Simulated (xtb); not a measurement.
## Single-point calculation of SiNH4ClO

System: SiNH4ClO, SMILES N[SiH](O)Cl.
Method: PTB, in an applied electric field (xtb 6.7.1 later snapshot).

The geometry comes from this level: PBE0-D4/def2-TZVP.

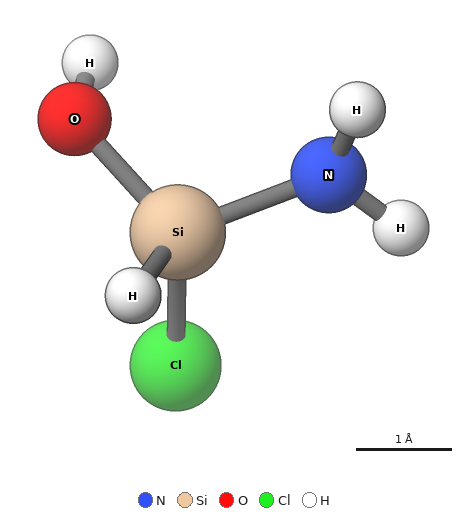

Figure 1. The structure (ball-and-stick view, seen at an oblique angle). Bond lengths as drawn: Cl–Si 2.06 Å, H–N 1.01 Å, H–O 0.96 Å, H–Si 1.47 Å, N–Si 1.70 Å and O–Si 1.63 Å.

**Results in brief**

- outcome: converged
- electrons treated: 26
- HOMO: −10.24 eV
- LUMO: 2.65 eV
- dipole moment: 3.51 D
- hardware: 1 thread of Arm Neoverse V2, 128 GiB of memory available, shared host
- peak memory: 0.071 GiB

**The input (struc.xyz)**
```
8
start
N     -0.74980000     0.88560000    -0.28900000
Si     0.52440000    -0.22620000    -0.11530000
O      0.55130000    -0.86130000     1.38690000
Cl     0.17310000    -1.64160000    -1.56690000
H     -1.21720000     0.99800000    -1.17270000
H     -0.80690000     1.71240000     0.28300000
H      1.89670000     0.27720000    -0.30860000
H     -0.27950000    -1.20120000     1.72670000
```

Run as:
```bash
xtb struc.xyz --scc --efield 0.0,0.0,0.02 --ptb > struc.out
```

**What the program printed**
```
* xtb version 6.7.1
   ID    Z sym.   atoms
    1    7 N      1
    2   14 Si     2
    3    8 O      3
    4   17 Cl     4
    5    1 H      5-8

           -------------------------------------------------
          |                Calculation Setup                |
           -------------------------------------------------

          program call               : xtb struc.xyz --scc --efield 0.0,0.0,0.02 --ptb
          coordinate file            : struc.xyz
          omp threads                :                     1

   --------------------------------------
   --- external electric field / a.u. ---
   x =   0.0000 y =   0.0000 z =   0.0200
   --------------------------------------

           -------------------------------------------------
          |                      P T B                      |
           -------------------------------------------------

                              @@@ @

          ...................................................
          :                      SETUP                      :
          :.................................................:
          :  # atomic orbitals                  72          :
          :  # shells                           32          :
          :  # electrons                        26          :
          :  # open shells                       0          :
          :  max. iterations                     2          :
          :  Hamiltonian                       PTB          :
          :  PC potential                    false          :
          :  electronic temp.          300.0000000     K    :
          :  -> integral cutoff          0.2500000E+02      :
          :  verbosity level                     2          :
          ...................................................

          --- Calculation progress: ---
              1st iteration...
              2nd iteration...
          --- Two-step SCF done. ---

           -------------------------------------------------
          |                Property Printout                |
           -------------------------------------------------

    * Orbital Energies and Occupations

         #    Occupation            Energy/Eh            Energy/eV
      -------------------------------------------------------------
         1        2.0000           -1.1053106             -30.0770
         2        2.0000           -1.0198689             -27.7520
         3        2.0000           -0.9601105             -26.1259
         4        2.0000           -0.7236914             -19.6926
         5        2.0000           -0.5905783             -16.0705
         6        2.0000           -0.5597308             -15.2310
         7        2.0000           -0.5338851             -14.5278
         8        2.0000           -0.5167295             -14.0609
         9        2.0000           -0.4897899             -13.3279
        10        2.0000           -0.4726823             -12.8623
        11        2.0000           -0.4438089             -12.0767
        12        2.0000           -0.4353790             -11.8473
        13        2.0000           -0.3764296             -10.2432 (HOMO)
        14                          0.0972179               2.6454 (LUMO)
        15                          0.1078992               2.9361
        16                          0.1143840               3.1125
        17                          0.1591672               4.3312
        18                          0.2011311               5.4731
        19                          0.2064358               5.6174
        20                          0.2308018               6.2804
        21                          0.2420428               6.5863
        22                          0.3119386               8.4883
        23                          0.3432694               9.3408
        24                          0.3732550              10.1568
       ...                                ...                  ...
        72                        116.1607625            3160.8952
      -------------------------------------------------------------
                  HL-Gap            0.4736475 Eh           12.8886 eV
             Fermi-level            0.0000000 Eh            0.0000 eV

    * Atomic partial charges (q)     Shell populations (p)
    ------------------------------------------------------------------------------------
      #  sym   q                     1          2          3          4          5
    ------------------------------------------------------------------------------------
      1  N    -0.26605               0.77083    0.32970    2.86211    1.24325    0.06016
      2  Si    0.69297               0.57129    0.13886    1.48358    0.35142    0.76188
      3  O    -0.26099               1.08968    0.37648    3.43669    1.33039    0.02777
      4  Cl   -0.21336               1.32073    0.51796    4.13629    1.20497    0.03341
      5  H     0.00898               0.61740    0.10801    0.26561
      6  H     0.05845               0.59301    0.09898    0.24957
      7  H    -0.08140               0.77886    0.24492    0.05762
      8  H     0.06140               0.54413    0.08411    0.31036
    ------------------------------------------------------------------------------------
      total:   0.00000

Wiberg/Mayer (AO) data.
largest (>0.10) Wiberg bond orders for each atom

 ---------------------------------------------------------------------------
     #   Z sym  total        # sym  WBO       # sym  WBO       # sym  WBO
 ---------------------------------------------------------------------------
     1   7      3.127 --     5      1.092     6      1.042     2      0.998
     2  14      3.835 --     3      1.076     1      0.998     7      0.909
                             4      0.832
     3   8      2.158 --     2      1.076     8      1.039
     4  17      0.885 --     2      0.832
     5   1      1.144 --     1      1.092
     6   1      1.084 --     1      1.042
     7   1      1.037 --     2      0.909
     8   1      1.097 --     3      1.039
 ---------------------------------------------------------------------------

Topologies differ in total number of bonds
Writing topology from bond orders to xtbtopo.mol

 --------------------------------------
    Molecular dipole moment (a.u.)
    X        Y        Z
 --------------------------------------
   -0.6825   0.7588   0.9324
 --------------------------------------
    Total dipole moment (a.u. / Debye):
    1.3824   3.5137

 --------------------------------------
    Molecular quadrupole tensor: (a.u.)
         X         Y         Z
    X   -0.6862
    Y    3.5026    1.7490
    Z   -4.4883   -9.2032   -1.0628

------------------------------------------------------------------------
------------------------------------------------------------------------
 total:
 *  cpu-time:     0 d,  0 h,  0 min,  0.009 sec
 * ratio c/w:     1.000 speedup
 SCF:
 *  cpu-time:     0 d,  0 h,  0 min,  0.008 sec
 * ratio c/w:     1.000 speedup
```

**Standard error**
```
normal termination of xtb
```
